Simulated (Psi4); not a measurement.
# C4H10S (1-butanethiol): HSE06/6-31G(d) (spherical functions)

Aim: the vertical ionisation energy of C4H10S (1-butanethiol) at HSE06/6-31G* (spherical functions), from 2 runs. 

The calculation is run with Psi4 1.11.

1 further run of the same task is left out (set aside as unsound or not needed).

**1. The system as given**

C4H10S has 15 atoms, charge 0, and is taken as a singlet. SMILES: `CCCCS`. The coordinates come from a PBE0-D4/def2-TZVP relaxation. This is one conformer, not always the lowest.

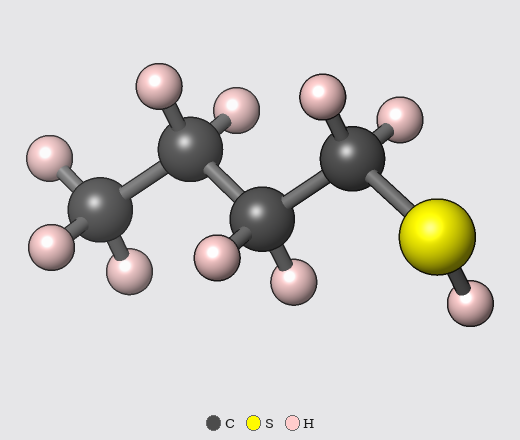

The structure, seen from a chosen angle (carbon dark grey, sulfur yellow, hydrogen pink).

**2. Energy and gradient at HSE06/6-31G(d) (spherical functions)**

The input, calc.in:

```
memory 1600 mb

molecule geom {
  C
  C 1 1.51888
  C 2 1.521256 1 112.6762
  C 3 1.515915 2 112.55551 1 179.63728
  S 4 1.811179 3 114.40897 2 177.46323
  H 1 1.093389 2 111.10775 3 -59.93326
  H 1 1.092149 6 107.7189 2 122.43656
  H 1 1.093431 7 107.72111 6 -115.6861
  H 2 1.096174 1 109.65937 7 -58.08509
  H 2 1.096136 9 106.05318 3 117.66747
  H 3 1.096339 4 109.23005 5 -60.74878
  H 3 1.094796 11 106.15598 4 -117.55679
  H 4 1.093766 3 110.4918 12 -62.39471
  H 4 1.092513 13 106.8125 3 121.03909
  H 5 1.342844 4 96.74584 14 -63.17921
  units angstrom
  symmetry c1
  no_reorient
  no_com
}

set basis 6-31G*
set puream true
set e_convergence 1e-09
set d_convergence 1e-08
set scf_type pk
set dft_radial_points 99
set dft_spherical_points 590

energy_value, wavefunction = gradient('hse06', return_wfn=True)
print_variables()
```

Started as:

```bash
$ psi4 -n 1 calc.in calc.out
```

calc.out:

```text
[...]
  Running in c1 symmetry.
[...]
  Nuclear repulsion =  223.871490979575867
[...]
  Multiplicity = 1
[...]
  Nalpha       = 25
  Nbeta        = 25
[...]
    Number of basis functions: 94
[...]
   @RKS iter   1:  -555.94509099068875   -1.78084e-01   8.54677e-03 DIIS/ADIIS
[...]
   @RKS iter  12:  -556.30780976979077   -1.81899e-12   2.38164e-09 DIIS
[...]
    Orbital Energies [Eh]
    ---------------------
    Doubly Occupied:
       1A    -88.996010     2A    -10.241842     3A    -10.212510
       4A    -10.211093     5A    -10.199823     6A     -7.974921
       7A     -5.910892     8A     -5.907177     9A     -5.900326
      10A     -0.826398    11A     -0.773202    12A     -0.696751
      13A     -0.617453    14A     -0.587742    15A     -0.484942
      16A     -0.440313    17A     -0.434426    18A     -0.414959
      19A     -0.377310    20A     -0.367118    21A     -0.352759
      22A     -0.336830    23A     -0.324927    24A     -0.308951
      25A     -0.227921
[...]
  @RKS Final Energy:  -556.30780976979077
   => Energetics <=
    Nuclear Repulsion Energy =            223.8714909795758672
    One-Electron Energy =               -1205.9072238496632963
    Two-Electron Energy =                 465.0378573485412517
    DFT Exchange-Correlation Energy =     -39.3099342482444740
    Empirical Dispersion Energy =           0.0000000000000000
    VV10 Nonlocal Energy =                  0.0000000000000000
    Total Energy =                       -556.3078097697907651
[...]
 Multipole Moments:
 ------------------------------------------------------------------------------------
     Multipole            Electronic (a.u.)      Nuclear  (a.u.)        Total (a.u.)
 ------------------------------------------------------------------------------------
 L = 1.  Multiply by 2.5417464519 to convert [e a0] to [Debye]
 Dipole X            :         -0.7928899            1.1105644            0.3176745
 Dipole Y            :         -6.3658905            6.8726177            0.5067272
 Dipole Z            :          8.1184474           -8.6097508           -0.4913034
 Magnitude           :                                                    0.7739952
[...]
  -Total Gradient:
     Atom            X                  Y                   Z
    ------   -----------------  -----------------  -----------------
       1        0.000107191748     0.000017936715     0.000686367822
       2       -0.000062682620    -0.001087044598    -0.000338672553
       3        0.000092150071     0.000911508044     0.000707585321
       4        0.000155274146    -0.001994017428    -0.000486818181
       5        0.002354373530     0.004289375078    -0.003454839935
       6       -0.001651407343     0.000903810402     0.000842652194
       7       -0.000015571670    -0.001900797258     0.000770487513
       8        0.001559304462     0.000880007436     0.000801525953
       9       -0.001484037916    -0.001084444041    -0.000572371753
      10        0.001500911232    -0.001018702337    -0.000575083868
      11       -0.001681703262     0.000967148988     0.000903766619
      12        0.001546973425     0.000908734504     0.000653066714
[...]
```

Run time: 66 s. Hardware: 1 thread of Intel Xeon 6975P-C (Granite Rapids), shared host; peak memory 0.94 GiB.

**3. The doublet cation, same level**

The input, job.in:

```
memory 1600 MB

molecule system {
  1 2
  C
  C 1 r2
  C 2 r3 1 a3
  C 3 r4 2 a4 1 d4
  S 4 r5 3 a5 2 d5
  H 1 r6 2 a6 3 d6
  H 1 r7 6 a7 2 d7
  H 1 r8 7 a8 6 d8
  H 2 r9 1 a9 7 d9
  H 2 r10 9 a10 3 d10
  H 3 r11 4 a11 5 d11
  H 3 r12 11 a12 4 d12
  H 4 r13 3 a13 12 d13
  H 4 r14 13 a14 3 d14
  H 5 r15 4 a15 14 d15

  r2 = 1.51888
  r3 = 1.521256
  a3 = 112.6762
  r4 = 1.515915
  a4 = 112.55551
  d4 = 179.63728
  r5 = 1.811179
  a5 = 114.40897
  d5 = 177.46323
  r6 = 1.093389
  a6 = 111.10775
  d6 = -59.93326
  r7 = 1.092149
  a7 = 107.7189
  d7 = 122.43656
  r8 = 1.093431
  a8 = 107.72111
  d8 = -115.6861
  r9 = 1.096174
  a9 = 109.65937
  d9 = -58.08509
  r10 = 1.096136
  a10 = 106.05318
  d10 = 117.66747
  r11 = 1.096339
  a11 = 109.23005
  d11 = -60.74878
  r12 = 1.094796
  a12 = 106.15598
  d12 = -117.55679
  r13 = 1.093766
  a13 = 110.4918
  d13 = -62.39471
  r14 = 1.092513
  a14 = 106.8125
  d14 = 121.03909
  r15 = 1.342844
  a15 = 96.74584
  d15 = -63.17921
  symmetry c1
  no_reorient
  no_com
}

set reference uks
set puream true
set e_convergence 1e-09
set d_convergence 1e-08
set scf_type pk
set dft_radial_points 99
set dft_spherical_points 590
set maxiter 200

e, wfn = gradient('hse06/6-31G*', return_wfn=True)
```

Started as:

```bash
$ psi4 -i job.in -o job.out -n 1
```

job.out:

```text
[...]
  Running in c1 symmetry.
[...]
  Nuclear repulsion =  223.871490979575867
[...]
  Multiplicity = 2
[...]
  Nalpha       = 25
  Nbeta        = 24
[...]
    Number of basis functions: 94
[...]
   @UKS iter   1:  -555.62925590226473    1.37751e-01   8.38360e-03 DIIS/ADIIS
[...]
   @UKS iter  16:  -555.97826370199130   -3.06954e-12   3.44802e-09 DIIS
[...]
   @S^2 Observed:                7.540566070E-01
[...]
    Orbital Energies [Eh]
    ---------------------
    Alpha Occupied:
       1A    -89.328838     2A    -10.470975     3A    -10.409505
       4A    -10.370495     5A    -10.333625     6A     -8.304700
       7A     -6.243953     8A     -6.235921     9A     -6.231856
      10A     -1.079935    11A     -0.980563    12A     -0.899740
      13A     -0.819969    14A     -0.752739    15A     -0.706802
      16A     -0.656498    17A     -0.636825    18A     -0.614498
      19A     -0.586594    20A     -0.557553    21A     -0.549711
      22A     -0.528558    23A     -0.501875    24A     -0.486431
      25A     -0.474375
    Alpha Virtual:
[...]
  @UKS Final Energy:  -555.97826370199130
   => Energetics <=
    Nuclear Repulsion Energy =            223.8714909795758672
    One-Electron Energy =               -1194.8558815217365918
    Two-Electron Energy =                 454.0568310149354261
    DFT Exchange-Correlation Energy =     -39.0507041747659756
    Empirical Dispersion Energy =           0.0000000000000000
    VV10 Nonlocal Energy =                  0.0000000000000000
    Total Energy =                       -555.9782637019914091
[...]
 Multipole Moments:
 ------------------------------------------------------------------------------------
     Multipole            Electronic (a.u.)      Nuclear  (a.u.)        Total (a.u.)
 ------------------------------------------------------------------------------------
 L = 1.  Multiply by 2.5417464519 to convert [e a0] to [Debye]
 Dipole X            :         -0.7040990            1.1105644            0.4064653
 Dipole Y            :         -7.8344301            6.8726177           -0.9618125
 Dipole Z            :          9.8584325           -8.6097508            1.2486816
 Magnitude           :                                                    1.6277294
[...]
  -Total Gradient:
     Atom            X                  Y                   Z
    ------   -----------------  -----------------  -----------------
       1       -0.000003406755     0.011717638760     0.001646748649
       2        0.000967659935    -0.016628957423    -0.007382058024
       3       -0.003907116245     0.022108948575     0.018257859582
       4        0.012029035431    -0.008046560730    -0.017427054175
       5        0.001501922231    -0.010639016144     0.006120156575
       6       -0.001390356672    -0.000100052228     0.000952729739
       7        0.000399534231    -0.003059201344    -0.002521904379
       8        0.001550006268    -0.000430170643     0.001507496614
       9       -0.001417077575     0.000220047917    -0.001092945671
      10        0.001048468948    -0.000364949227    -0.000215004573
      11       -0.001667136232    -0.000111619968     0.001581349366
      12        0.001811412559    -0.000379426020     0.001363732531
[...]
```

It took 1.7 min on 1 thread of Intel Xeon 6975P-C (Granite Rapids), shared host; peak memory 0.94 GiB.

**4. Results**

Level: HSE06/6-31G* (spherical functions).

| quantity | value |
| --- | --- |
| singlet C4H10S: total energy | -556.30781 Eh |
| singlet C4H10S: dipole moment | 1.97 D |
| singlet C4H10S: HOMO energy | -6.20 eV |
| singlet C4H10S: LUMO energy | 0.74 eV |
| singlet C4H10S: HOMO–LUMO gap | 6.94 eV |
| singlet C4H10S: largest force on an atom | 0.308 eV/Å |
| doublet cation: total energy | -555.97826 Eh |
| doublet cation: HOMO energy (highest over α and β) | -12.90 eV |
| doublet cation: LUMO energy (lowest over α and β) | -11.59 eV |
| doublet cation: ⟨S²⟩ | 0.754 |
| doublet cation: largest force on an atom | 1.488 eV/Å |
| vertical ionisation energy (to the doublet cation) | 8.967 eV |

In words: Removing an electron at fixed nuclei costs 8.97 eV (207 kcal/mol). The largest force (singlet C4H10S) is 0.31 eV/Å: the shape isn't a stationary point for this species at this level. The negative HOMO energy of the first species, 6.20 eV, lies 2.77 eV below that difference.
